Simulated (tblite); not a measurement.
**Run report: C$_{2}$H$_{7}$NSSi (charge −1), dissociation calculation**

System: C$_{2}$H$_{7}$NSSi, charge −1, multiplicity 2.
Method: GFN1-xTB, R-SCC (tblite 0.8.0).

The geometry comes from this level: GFN2-xTB.

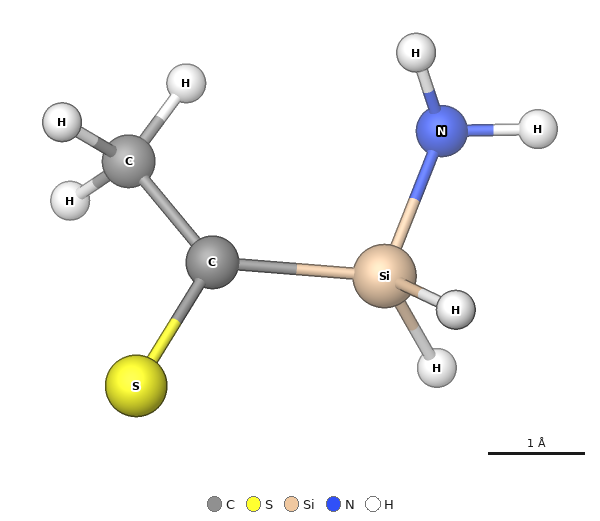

The structure as given in the input (ball-and-stick view, seen at a tilt). Bond lengths as drawn: C–C 1.50 Å, C–H 1.09 to 1.10 Å, C–S 1.72 Å, C–Si 1.83 Å, H–N 1.01 Å, H–Si 1.49 Å and N–Si 1.76 Å.

## The input (script.py)
```python
# GFN1-xTB bond snapping energies
import json
import numpy as np
from tblite.interface import Calculator
from tblite.interface import symbols_to_numbers

symbols = list(map(str, np.loadtxt("start.xyz", skiprows=2, usecols=0, dtype=str, ndmin=1)))
numbers = np.array(symbols_to_numbers(symbols))
positions = np.loadtxt("start.xyz", skiprows=2, usecols=(1, 2, 3), ndmin=2) / 0.5291772

def run(atoms, charge, uhf):
    tb = Calculator("GFN1-xTB", numbers[atoms], positions[atoms], charge=charge, uhf=uhf)
    tb.set("verbosity", 0)
    return tb.singlepoint()

result = run(list(range(len(numbers))), -1, 1)
a, b = [3, 4, 8, 9, 10, 11], [0, 1, 2, 5, 6, 7]  # atoms on either side of the bond
channels = [[-1, 0, 0, 1], [0, 1, -1, 0], [1, 0, -2, 1]]  # charge and unpaired electrons of a, then of b
print(f"whole molecule: E = {result.get('energy'):.8f} Eh")
print("fragment a:", " ".join(symbols[i] for i in a), "  fragment b:", " ".join(symbols[i] for i in b))
de = []
for qa, na, qb, nb in channels:
    ea, eb = run(a, qa, na).get("energy"), run(b, qb, nb).get("energy")
    de.append(float(ea + eb - result.get("energy")))
    print(f"a({qa:+d}, {na}) + b({qb:+d}, {nb}): E(a) = {ea:.6f}, E(b) = {eb:.6f} Eh, snapping energy {de[-1] * 27.211386:.3f} eV")
out = {k: np.asarray(result.get(k)).tolist() for k in ("energy", "gradient", "charges", "dipole", "orbital-energies", "orbital-occupations")}
out.update(symbols=symbols, positions=(positions * 0.529177210903).tolist(), snap=de)
json.dump(out, open("results.json", "w"))
```

## File start.xyz
```
12

C     -1.304980    -0.827790     0.822940
C      0.183170    -0.868820     0.614800
S      1.032490    -2.168170     1.350380
Si     1.084620     0.187090    -0.570420
N      0.057310     1.539470    -1.035640
H     -1.732940     0.079560     0.393020
H     -1.546490    -0.863380     1.890900
H     -1.798940    -1.689650     0.357550
H      1.464460    -0.320780    -1.923600
H      2.379170     0.679490    -0.016230
H     -0.340790     2.041850    -0.256450
H      0.522930     2.211120    -1.627240
```

Launch command:
```bash
python script.py
```

## What the program printed
```
whole molecule: E = -16.95551265 Eh
fragment a: Si N H H H H   fragment b: C C S H H H
a(-1, 0) + b(+0, 1): E(a) = -75.030471, E(b) = -9.406199 Eh, snapping energy -1836.256 eV
a(+0, 1) + b(-1, 0): E(a) = -7.160711, E(b) = -9.618777 Eh, snapping energy 4.790 eV
a(+1, 0) + b(-2, 1): E(a) = -6.716975, E(b) = -9.496187 Eh, snapping energy 20.200 eV
```

## Results in brief

- outcome: converged
- total energy: −16.955513 hartree
- basis functions: 44
- largest force: 1.287 eV/Å
- hardware: 1 thread of Intel Xeon @ 2.50GHz (Skylake/Cascade Lake), 189 GiB of memory available, shared host
- peak memory: 0.069 GiB

## Notes

These settings are looser than, or depart from, a standard set-up, so the numbers are not reference values for this system. The record of the run, not the program, notes: collapsed solution; no spin polarisation.

The tblite run behind this (12 atoms in its input) took 0.4 s of wall time on one thread of Intel Xeon at 2.5 GHz (Skylake/Cascade Lake). The machine was shared with other jobs, which can slow a run.
